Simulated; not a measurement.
# CH$_{7}$N$_{2}$Si (SMILES C[Si](N)N) (doublet): what the fields show

```yaml
atoms:
  - { symbol: C, position_ang: [-0.7104, 1.3788, -0.2675] }
  - { symbol: Si, position_ang: [0.6223, 0.1171, 0.1468] }
  - { symbol: N, position_ang: [-0.0261, -0.8401, 1.4280] }
  - { symbol: N, position_ang: [1.0249, -1.0094, -1.0826] }
  - { symbol: H, position_ang: [-0.4012, 2.0006, -1.1098] }
  - { symbol: H, position_ang: [-0.9087, 2.0387, 0.5810] }
  - { symbol: H, position_ang: [-1.6400, 0.8666, -0.5377] }
  - { symbol: H, position_ang: [0.5281, -1.5914, 1.8084] }
  - { symbol: H, position_ang: [-0.5763, -0.3996, 2.1485] }
  - { symbol: H, position_ang: [0.4413, -1.8010, -1.3046] }
  - { symbol: H, position_ang: [1.7114, -0.8171, -1.7898] }
```

Geometry: PBE0-D4/def2-TZVP.

Computed with UKS PBE0-D4/def2-TZVPP.

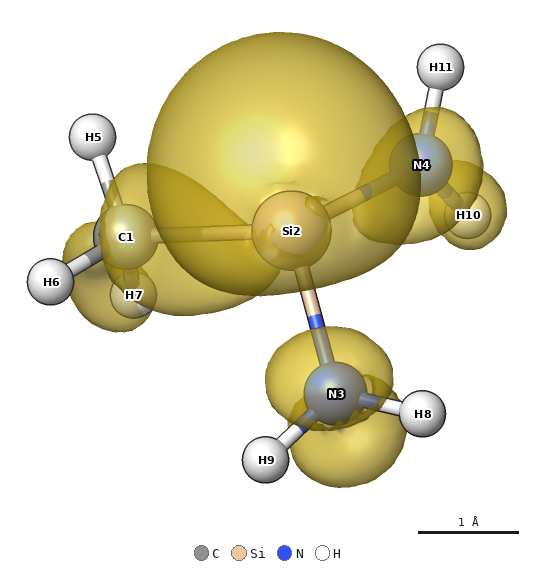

Figure 1. Isosurfaces of the spin density (α minus β) at +0.015 (yellow) and −0.015 e/Å³ (cyan), seen at a tilt.

> Where is the unpaired spin?

The unpaired spin (1 electron) lies mostly on Si2 (about 0.7), N3 (about 0.1) and C1 (about 0.1), in electrons by Hirshfeld's partition.

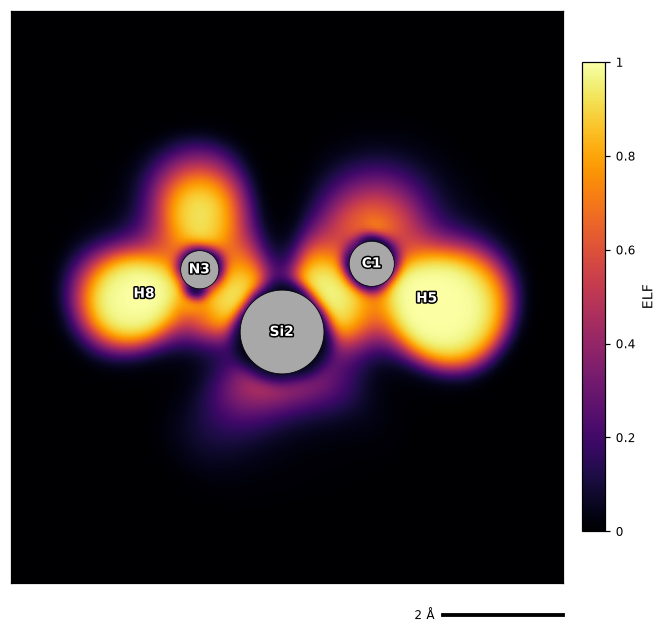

Figure 2. Electron localisation function on the plane of atoms Si2, C1 and H5. Grey discs cover the atomic cores.

> What does the map show?

- The plane passes through C, Si, N and H nuclei.
- Si–N (1.73 Å): the ELF peaks at about 0.90 between the atoms; a shared but strongly polarised pair.
- C–Si (1.88 Å): the ELF peaks at about 0.95 between the atoms; a shared electron pair.
- N–H (1.01 Å): the ELF climbs to about 1 towards the hydrogen, as it does in any bond to H (a covalent bond by its length).
- C–H (1.09 Å): the ELF climbs to about 1 towards the hydrogen: an ordinary covalent bond to hydrogen.

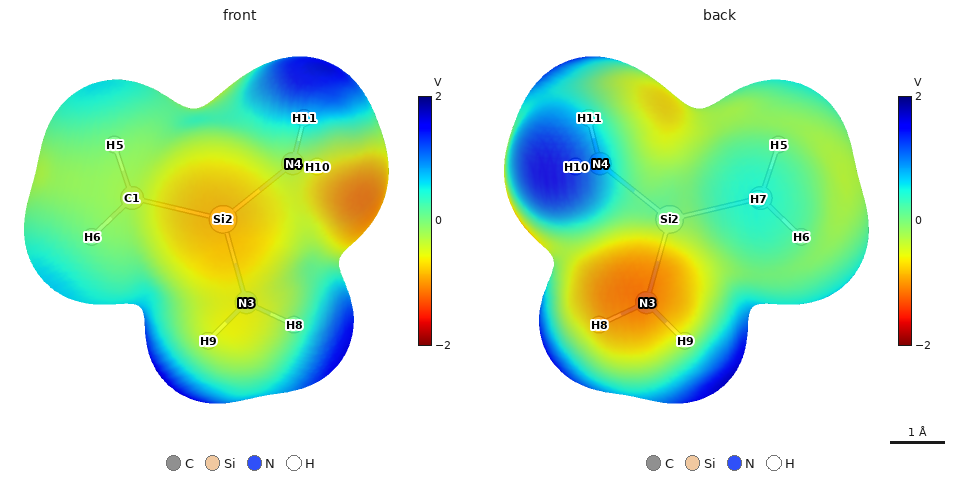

Figure 3. The electrostatic potential painted on the density surface at 0.002 e/bohr³, seen from the front and from behind; the colour scale runs from red (negative) to blue (positive).

> Which sites attract a positive test charge, and which a negative one?

A positive charge is drawn to the negative regions and a negative charge to the positive ones. The most negative region (about −1.2 V) lies over N3 and N4, the most positive (about +1.7 V) over H8, H9 and H11.

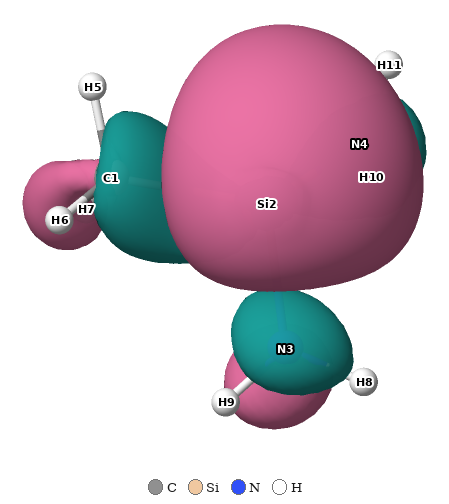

Figure 4. One frontier orbital at ±0.1 Å⁻³ᐟ² (teal and pink are the two phases), seen at a tilt.

> Which orbital is it: HOMO (β) or LUMO (β)?

The LUMO (β), at −1.09 eV. Its weight (Hirshfeld) is mainly on Si2 (about 65 %), N3 (about 10 %), C1 (about 10 %) and N4 (about 5 %).

Time and hardware: a run of the PBE0-D4/def2-TZVPP single point behind this (11 atoms in its input) needed 4.1 s (wall time) on 4 threads of Arm Neoverse V2. The command was `dft run in.yaml --threads 4 --pin off --events-out ev --progress --plain --max-ram 10444MiB`. The host was shared, so the time is rough. The program was a development build.
